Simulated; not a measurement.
# Al₂Ga₃As₅: geometry relaxation (part 1 of 2)

The run: geometry relaxation of Al₂Ga₃As₅ (I-4m2, 10 atoms in the cell). Method and program: DFT PBE, scalar-relativistic, plane waves, PAW, no spin polarisation.

The structure was made by a generator, so it may or may not be a known phase. Figures and captions count atoms from 1; the log counts them from 0 in places.

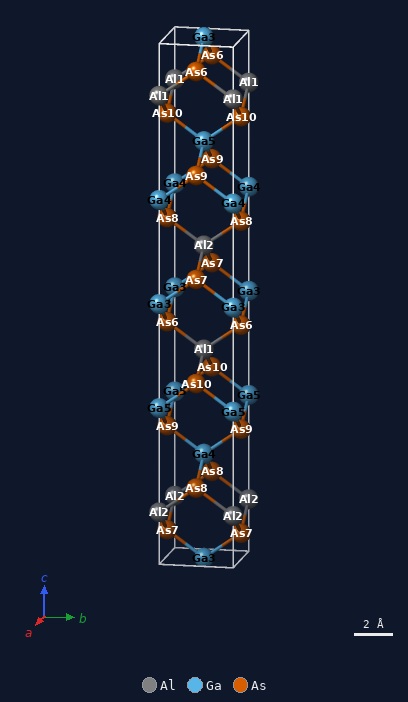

*The input geometry (ball-and-stick view of the cell 2 times as large as that of the calculation, set on its symmetry axes, seen slightly off an axis; atoms are numbered from 1 in the order of the input). An atom can appear more than once, as a periodic image.*

## Input
```yaml
crystal:
  lattice:
    - [-2.0291181, 2.0291181, 14.3465766]
    - [2.0291181, -2.0291181, 14.3465766]
    - [2.0291181, 2.0291181, -14.3465766]
  atoms:
    - { symbol: Al, position: [0.900057, 0.900057, 0.0] }
    - { symbol: Al, position: [0.099943, 0.099943, 0.0] }
    - { symbol: Ga, position: [0.5, 0.5, 0.0] }
    - { symbol: Ga, position: [0.699915, 0.699915, 0.0] }
    - { symbol: Ga, position: [0.300085, 0.300085, 0.0] }
    - { symbol: As, position: [0.449706, 0.949706, 0.5] }
    - { symbol: As, position: [0.050294, 0.550294, 0.5] }
    - { symbol: As, position: [0.649612, 0.149612, 0.5] }
    - { symbol: As, position: [0.25, 0.75, 0.5] }
    - { symbol: As, position: [0.850388, 0.350388, 0.5] }
basis:
  ecutwfc: 420
kpoints:
  mp_grid: { grid: [10, 10, 10] }
hamiltonian:
  xc: pbe
scf:
  occupations: { method: fixed }
output:
  forces: true
  stress: true
  eigenvalues: true
  write_density: true
  write_potential: true
  elf: true
  volumetric_format: npy
relax:
  adjacent_minimum: "off"
  f_tol: 0.001
  max_steps: 60
  cell: { stress_tol: 0.01 }
```

Launch command:
```bash
dft run input.yaml --threads 4 --pin off --max-ram 8192MiB --backend cpu --events-out ev --progress --plain --runs-dir out
```

## The program's output
```
basis.fft_grid_basis auto: the FFT boxes are laid along the combinations [[1, -1, 0], [0, 1, 0], [1, 0, 1]] of the cell's own vectors, 5.739, 14.631 and 4.058 Å long. The dense box has 40×100×30 points. Along the cell's own vectors, as sized, it would have 100×100×100, 8.33 times as many. Of the 8 symmetry operations that the crystal satisfies within crystal.symmetry.tolerance (time reversal apart; of a slab, those that keep its plane) the dense box along the cell's own vectors carries 8, and the one as laid loses 7 of those. basis.fft_grid_basis: typed keeps the cell's own vectors: state it where this run's energies or levels are differenced outside the engine with another run's, or held beside a run that keeps those vectors. Those combinations have planes normal to reciprocal vector 3, as the cell's own vectors have. Each planar average written beside output.write_density, output.write_potential has a row for each plane of the box: 30. The volumetric files lie along those combinations, not along the cell's own vectors: a cube or XSF file states them, and fields.json those of NumPy files.
Engine: dft, aarch64-unknown-linux-gnu
Pseudopotentials: kind: paw
Pseudopotential: Al, paw, valence charge 3, recommended cutoff 420 eV (normal), Al.paw
Pseudopotential: Ga, paw, valence charge 13, recommended cutoff 420 eV (normal), Ga.paw
Pseudopotential: As, paw, valence charge 15, recommended cutoff 420 eV (normal), As.paw
Functional definition: PBE
  parameter kappa = 0.804
  parameter beta = 0.06672455060314922
  exchange = pbe_x(kappa = kappa, mu = beta*pi^2/3)
  correlation = pbe_c(beta = beta)
Crystal: 10 atoms, lattice volume = 236.278 Å³
Basis set: ecut = 420 eV, 4667 PW (Γ), FFT grids on a1−a2, a2, a1+a3, exchange–correlation on 80×200×60 points (8 copies of the dense FFT grid, shifted against one another)
Bands: 72, of which v1, the nominal top of the filled ones, is band 60 counted from 1 (59 counted from 0)
Symmetry: 8 space group operations
Space group: I-4m2 (ITA 119), of the structure as read, at distance tolerance 6.2e-5 Å
k-points: 102 of 1000 (time reversal used)
Non-local potential: Al, projectors of the file, l = 0: 2, l = 1: 2, l = 2: 1
Non-local potential: Ga, projectors of the file, l = 0: 2, l = 1: 2, l = 2: 3, l = 3: 1
Non-local potential: As, projectors of the file, l = 0: 2, l = 1: 2, l = 2: 3, l = 3: 1
PAW form: soft (Blöchl's): semilocal exchange-correlation on the pseudo side does not see the compensation charge
PAW one-centre angular grid: Al, 110 points (default); XC on 64 Gauss nodes
PAW one-centre angular grid: Ga, 590 points (default); XC on 64 Gauss nodes
PAW one-centre angular grid: As, 590 points (default); XC on 64 Gauss nodes
Initial density: superposition of atomic densities (neutral atoms: chi_scale 0, normalization atom), corrected by the library's trained network
Initial wavefunctions: pseudopotential atomic-orbital guess
Functional: x = pbe(κ = 0.804, μ = 0.2195149727645171), c = pbe(β = 0.06672455060314922)
SCF iter   1: F=—  HF=-36708.789095 eV  |F-HF|=—  |Δ(HF+E_count)|=         —  Δρ=1.79e-3  dr2=1.43e-2  ethr=1.77e-3  ⟨swp⟩=4.8  Hψ=23089  notcnv=0  defer=885
preconditioner: auto → Resta (q_TF=auto, 2.437 Å⁻¹)  ε∞=3.5  [insulator: Δε(μ)=0.718 eV  Ē_g=12.756 eV  n_scr=62 (ndim 8)  ℏωp=20.2 eV  f_vac=0.057  ε∞_Penn≈3.5]
SCF iter   2: F=—  HF=-36708.783022 eV  |F-HF|=—  |Δ(HF+E_count)|=   6.07e-3  Δρ=9.81e-4  dr2=3.91e-3  ethr=1.19e-5  ⟨swp⟩=2.1  Hψ=12249  notcnv=0  defer=1020
SCF iter   3: F=—  HF=-36708.782974 eV  |F-HF|=—  |Δ(HF+E_count)|=   4.85e-5  Δρ=5.85e-4  dr2=6.97e-4  ethr=3.26e-6  ⟨swp⟩=2.0  Hψ=10502  notcnv=0  defer=1020
SCF iter   4: F=—  HF=-36708.782505 eV  |F-HF|=—  |Δ(HF+E_count)|=   4.69e-4  Δρ=1.91e-4  dr2=1.22e-4  ethr=5.81e-7  ⟨swp⟩=2.0  Hψ=10487  notcnv=0  defer=1009
SCF iter   5: F=—  HF=-36708.782598 eV  |F-HF|=—  |Δ(HF+E_count)|=   9.30e-5  Δρ=7.18e-5  dr2=1.33e-5  ethr=1.01e-7  ⟨swp⟩=2.0  Hψ=12420  notcnv=0  defer=648
SCF iter   6: F=—  HF=-36708.782690 eV  |F-HF|=—  |Δ(HF+E_count)|=   9.18e-5  Δρ=2.49e-5  dr2=4.22e-6  ethr=1.11e-8  ⟨swp⟩=2.0  Hψ=12848  notcnv=0  defer=616
SCF iter   7: F=—  HF=-36708.782690 eV  |F-HF|=—  |Δ(HF+E_count)|=   1.48e-7  Δρ=8.73e-6  dr2=1.82e-7  ethr=3.51e-9  ⟨swp⟩=2.0  Hψ=12550  notcnv=0  defer=616
SCF iter   8: F=—  HF=-36708.782690 eV  |F-HF|=—  |Δ(HF+E_count)|=   4.63e-7  Δρ=3.61e-6  dr2=1.05e-7  ethr=8.33e-11  ⟨swp⟩=15.2  Hψ=61709  notcnv=0
SCF iter   9: F=-36708.782690 eV  HF=-36708.782690 eV  |F-HF|=3.08e-9  |Δ(HF+E_count)|=   9.90e-9  Δρ=8.05e-7  dr2=1.15e-9  ethr=8.33e-11  ⟨swp⟩=7.4  Hψ=41819  notcnv=0
SCF 1 converged in 9 iterations: F = -36708.782690 eV  dr2 = 1.15e-9
  greatest PAW one-centre occupation: 0.999 electrons in one spin orbital (limit 2), on the As atom at site 8 (counted from 0), in its partial waves of l = 2
relax step   1: F+E_penalty+E_count = -36708.78269043 eV  Δ(F+E_penalty+E_count) = +0.000e0 eV  max|allowed force component| = 3.138e-3 eV/Å  Δτ_max = 0.0000 Å  P = +0.001 GPa  Ω = 236.278 Å³  (9 SCF iters, dr2 threshold 1.00e-7 eV, accepted)
Crystal: 10 atoms, lattice volume = 236.281 Å³
Basis set: ecut = 420 eV, 4659 PW (Γ), FFT grids on a1−a2, a2, a1+a3, exchange–correlation on 80×200×60 points (8 copies of the dense FFT grid, shifted against one another)
Initial density: handed on by an earlier stage of this run
Initial wavefunctions: those handed on with the density
iter 1 solved again at ethr=5.06e-9 eV; its pass at ethr=3.10e-3 eV (dr2=6.08e-6 eV) is discarded
SCF iter   1: F=—  HF=-36708.782683 eV  |F-HF|=—  |Δ(HF+E_count)|=         —  Δρ=5.98e-5  dr2=6.20e-6  ethr=5.06e-9  ⟨swp⟩=2.6  Hψ=26976  notcnv=0  defer=620
preconditioner: auto → Resta (q_TF=auto, 2.437 Å⁻¹)  ε∞=3.5  [insulator: Δε(μ)=0.728 eV  Ē_g=12.750 eV  n_scr=62 (ndim 8)  ℏωp=20.2 eV  f_vac=0.048  ε∞_Penn≈3.5]
SCF iter   2: F=—  HF=-36708.782716 eV  |F-HF|=—  |Δ(HF+E_count)|=   3.31e-5  Δρ=3.54e-5  dr2=2.37e-6  ethr=5.06e-9  ⟨swp⟩=1.0  Hψ=6728  notcnv=0  defer=620
SCF iter   3: F=—  HF=-36708.782717 eV  |F-HF|=—  |Δ(HF+E_count)|=   3.48e-7  Δρ=2.95e-6  dr2=2.64e-8  ethr=1.97e-9  ⟨swp⟩=2.0  Hψ=8768  notcnv=0  defer=620
SCF iter   4: F=—  HF=-36708.782717 eV  |F-HF|=—  |Δ(HF+E_count)|=   1.49e-8  Δρ=1.21e-6  dr2=1.31e-8  ethr=2.96e-12  ⟨swp⟩=11.5  Hψ=49133  notcnv=0
SCF iter   5: F=-36708.782717 eV  HF=-36708.782717 eV  |F-HF|=7.13e-10  |Δ(HF+E_count)|=  3.93e-10  Δρ=5.24e-7  dr2=6.58e-10  ethr=2.96e-12  ⟨swp⟩=4.4  Hψ=39096  notcnv=0
SCF 2 converged in 5 iterations: F = -36708.782717 eV  dr2 = 6.58e-10
relax step   2: F+E_penalty+E_count = -36708.78271654 eV  Δ(F+E_penalty+E_count) = -2.610e-5 eV  max|allowed force component| = 1.373e-3 eV/Å  Δτ_max = 0.0005 Å  P = -0.000 GPa  Ω = 236.281 Å³  energy of the carried Pulay correction = -6.973e-7 eV  (5 SCF iters, dr2 threshold 3.55e-9 eV, accepted)
iter 1 solved again at ethr=3.61e-10 eV; its pass at ethr=3.10e-3 eV (dr2=4.33e-7 eV) is discarded
SCF iter   1: F=—  HF=-36708.782687 eV  |F-HF|=—  |Δ(HF+E_count)|=         —  Δρ=1.68e-5  dr2=4.34e-7  ethr=3.61e-10  ⟨swp⟩=2.5  Hψ=26891  notcnv=0  defer=108
SCF iter   2: F=—  HF=-36708.782720 eV  |F-HF|=—  |Δ(HF+E_count)|=   3.29e-5  Δρ=9.65e-6  dr2=1.60e-7  ethr=3.61e-10  ⟨swp⟩=2.0  Hψ=7851  notcnv=0  defer=108
SCF iter   3: F=—  HF=-36708.782720 eV  |F-HF|=—  |Δ(HF+E_count)|=   2.11e-8  Δρ=1.04e-6  dr2=4.11e-9  ethr=1.34e-10  ⟨swp⟩=2.0  Hψ=8712  notcnv=0  defer=108
SCF iter   4: F=—  HF=-36708.782720 eV  |F-HF|=—  |Δ(HF+E_count)|=  4.15e-10  Δρ=5.09e-7  dr2=6.52e-10  ethr=1.00e-12  ⟨swp⟩=9.6  Hψ=44940  notcnv=0
SCF iter   5: F=-36708.782720 eV  HF=-36708.782720 eV  |F-HF|=8.00e-11  |Δ(HF+E_count)|=  7.28e-11  Δρ=1.89e-7  dr2=6.92e-11  ethr=1.00e-12  ⟨swp⟩=6.0  Hψ=35127  notcnv=0
SCF 3 converged in 5 iterations: F = -36708.782720 eV  dr2 = 6.92e-11
relax step   3: F+E_penalty+E_count = -36708.78272039 eV  Δ(F+E_penalty+E_count) = -3.858e-6 eV  max|allowed force component| = 2.082e-5 eV/Å  Δτ_max = 0.0002 Å  P = +0.000 GPa  Ω = 236.281 Å³  energy of the carried Pulay correction = -6.404e-7 eV  (5 SCF iters, dr2 threshold 4.38e-10 eV, accepted)
Initial wavefunctions: pseudopotential atomic-orbital guess (no wavefunctions were taken with the density)
iter 1 solved again at ethr=1.26e-7 eV; its pass at ethr=3.10e-3 eV (dr2=1.51e-4 eV) is discarded
SCF iter   1: F=—  HF=-36708.782623 eV  |F-HF|=—  |Δ(HF+E_count)|=         —  Δρ=1.25e-6  dr2=2.05e-9  ethr=1.26e-7  ⟨swp⟩=2.7  Hψ=38160  notcnv=0  defer=1019
eigensolver tolerance schedule: the retry pair's looser diagonalisation over-reported the residual by 73621.02 of it (diagonalisation noise at an unbounded share of the residual, at the tolerance the schedule requests for it); recorded, not acted on — ethr = c·dr2/N_el stays at c = 1.0e-1
preconditioner: auto → Resta (q_TF=auto, 2.437 Å⁻¹)  ε∞=3.5  [insulator: Δε(μ)=0.728 eV  Ē_g=12.753 eV  n_scr=62 (ndim 8)  ℏωp=20.2 eV  f_vac=0.048  ε∞_Penn≈3.5]
SCF iter   2: F=—  HF=-36708.782718 eV  |F-HF|=—  |Δ(HF+E_count)|=   9.50e-5  Δρ=7.59e-7  dr2=7.99e-10  ethr=1.71e-12  ⟨swp⟩=3.2  Hψ=17845  notcnv=0  defer=837
SCF iter   3: F=—  HF=-36708.782718 eV  |F-HF|=—  |Δ(HF+E_count)|=  4.51e-10  Δρ=4.16e-7  dr2=2.31e-10  ethr=1.00e-12  ⟨swp⟩=2.0  Hψ=8314  notcnv=0  defer=837
SCF iter   4: F=—  HF=-36708.782718 eV  |F-HF|=—  |Δ(HF+E_count)|=  5.82e-11  Δρ=1.99e-7  dr2=5.23e-11  ethr=1.00e-12  ⟨swp⟩=1.0  Hψ=6728  notcnv=0  defer=837
SCF iter   5: F=-36708.782718 eV  HF=-36708.782718 eV  |F-HF|=1.46e-11  |Δ(HF+E_count)|=  5.82e-11  Δρ=4.08e-8  dr2=2.58e-12  ethr=1.00e-12  ⟨swp⟩=11.2  Hψ=42929  notcnv=0
SCF 4 converged in 5 iterations: F = -36708.782718 eV  dr2 = 2.58e-12
relax step   4: F+E_penalty+E_count = -36708.78271789 eV  Δ(F+E_penalty+E_count) = +2.503e-6 eV  max|allowed force component| = 2.027e-5 eV/Å  Δτ_max = 0.0000 Å  P = +0.000 GPa  Ω = 236.281 Å³  stress off target by 9.08e-5 GPa  SCF on the basis re-selected at this cell (its energy is not comparable with the rows above)  (5 SCF iters)
```

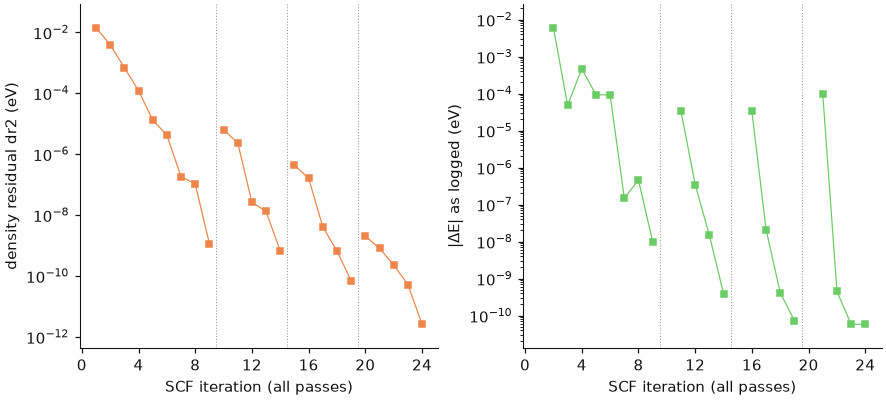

*Convergence of the self-consistent field: density residual dr2 and size of the energy change against the SCF iteration. The dotted lines part the SCF passes of the relaxation: geometry steps, rejected trials and re-solves on a re-selected basis.*

The passes take 9, 5, 5 and 5 iterations.

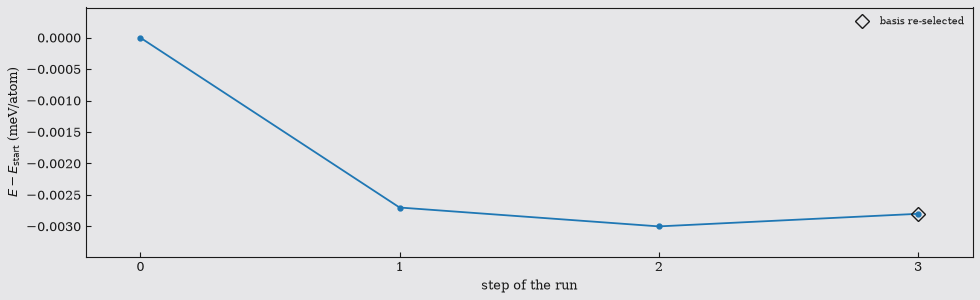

*Progress of the relaxation, step by step (the first geometry is step 0 here and step 1 in the log).*

After 2 geometry steps the energy has fallen by next to nothing (0.0 meV per atom). Largest force component: 0.0031 eV/Å at the start, under 0.0001 eV/Å at the end. Pressure: 0.00 GPa at the start and 0.00 GPa at the end. The atoms keep their places relative to the cell (all moves are under 0.005 Å). The space group stays I-4m2 (No. 119). A last SCF at the same geometry on a re-selected plane-wave basis shifts the energy by +0.0 meV per atom.

```
basis re-selected at this cell: Δ(F+E_penalty+E_count) = +2.503e-6 eV, ΔP = +0.000 GPa vs the last step (what re-selecting the basis moved, of the pressure what is left beyond the Pulay correction that the steps carried, after the strain that the cell walked since its last selection, with what the two solves' SCF thresholds leave and, on support functions, any second-order correction that the steps lacked; it is no measure of the basis error at this ecutwfc). This SCF's stress stands 9.08e-5 GPa from its target on what of the cell is left free (relax.cell.stress_tol is 1.00e-2 GPa) and its largest allowed force component is 2.03e-5 eV/Å (relax.f_tol is 1.00e-3 eV/Å): within both
SCF converged after 5 iterations
Free energy (F): -36708.782718 eV
Harris-Foulkes:  -36708.782718 eV  (|F-HF|=1.46e-11)
Internal energy: -36708.782718 eV  (E = F + TS)
E sigma→0 (E₀):  -36708.782718 eV
Fermi energy:    6.917475 eV
--- Per-component energies (eV) ---
  E_band       = -1541.865696
  E_kinetic    = 906.011601
  E_local      = -17186.826372  (includes V_loc(G=0)·N_el)
  E_nonlocal   = -2056.966145
  E_hartree    = 8753.272442
  E_xc         = -680.610897
  E_vxc        = -625.348448  (∫ρ·V_xc dr)
  E_paw        = -16079.825103  (= ΣΔE_a)
  E_vpaw       = -85.280817  (= ΣTr[D̂ρ^β])
  E_aug_tail   = -0.000320  (compensation charges beyond the density's cutoff)
  E_ewald      = -10363.837924
  E_smearing   = -0.000000  (= −TS)
  E_closure    = 0.000000  (closes the sum)
  Σ components = -36708.782718   (vs F -36708.782718, Δ=0.00e0)
--- Forces (eV/Å), atoms counted from 1 ---
  atom   1  Al     0.00000000     0.00000000     0.00000597
  atom   2  Al    -0.00000000     0.00000000    -0.00000597
  atom   3  Ga    -0.00000000     0.00000000     0.00000000
  atom   4  Ga     0.00000000     0.00000000     0.00002027
  atom   5  Ga    -0.00000000     0.00000000    -0.00002027
  atom   6  As     0.00000000     0.00000000    -0.00001032
  atom   7  As     0.00000000     0.00000000     0.00001032
  atom   8  As     0.00000000     0.00000000    -0.00001075
  atom   9  As    -0.00000000     0.00000000     0.00000000
  atom  10  As     0.00000000     0.00000000     0.00001075
  max |Σ_I F_I| component: 4.16e-17 eV/Å
--- Stress (GPa, compression-positive) ---
        0.000031       0.000000      -0.000000
        0.000000       0.000031       0.000000
       -0.000000       0.000000       0.000091
  P = ⅓ Tr σ = 0.0001 GPa (0.001 kbar)
--- Band table (eV; the first three rows and the last of 102) ---
```

The PBE cell relaxation behind this (10 atoms in its input) took 4.3 min of wall time on 4 threads of Arm Neoverse V1, with a peak memory of 1.5 GiB. The host was shared with other jobs. The program was a development build.
